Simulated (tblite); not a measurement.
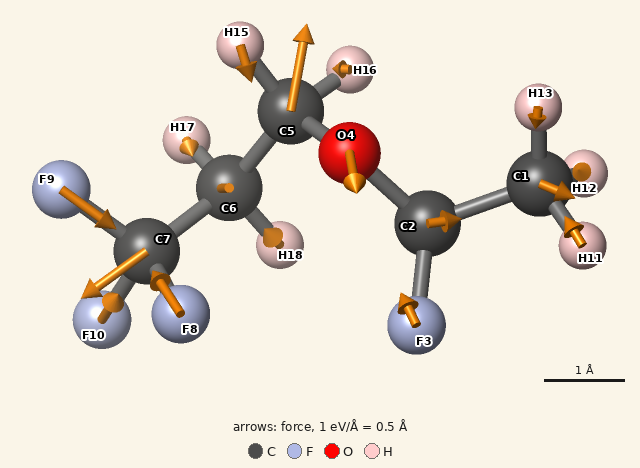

Starting geometry of C5H8F4O with the computed forces as orange arrows. A ball-and-stick model, seen at a tilt.

The calculation used GFN2-xTB geometry optimisation, gas phase (tblite). 

> Is this structure relaxed? If not, where do the atoms go?

It isn't relaxed: the largest force vector, on a C atom, is 2.25 eV/Å. The final displacements have little in common with the starting forces (cosine between the two patterns 0.16). Over 134 geometry steps the energy falls by 82.6 kJ/mol. The atom that moves furthest after the best rigid fit is an H atom (2.03 Å). By element the largest moves are H 2.03 Å, F 1.66 Å, C 0.72 Å, O 0.50 Å. Some distances before and after: C–F 1.406 → 1.345 Å, C–C 1.491 → 1.535 Å, C–O 1.373 → 1.412 Å, C–H 1.127 → 1.094 Å. Among the angles between lasting bonds that change: C–C–H 106.4° → 112.5°, F–C–H 109.7° → 104.0°, O–C–H 104.9° → 110.2°. Among other motions, groups turn about C–C by about 60°, C–O by about 55°, C–O by about 20°.

Cost: the GFN2-xTB geometry optimisation behind this (18 atoms in its input) took 0.94 s on one thread of Arm Neoverse V1, with a peak memory of 0.18 GiB. The host was shared with other jobs.
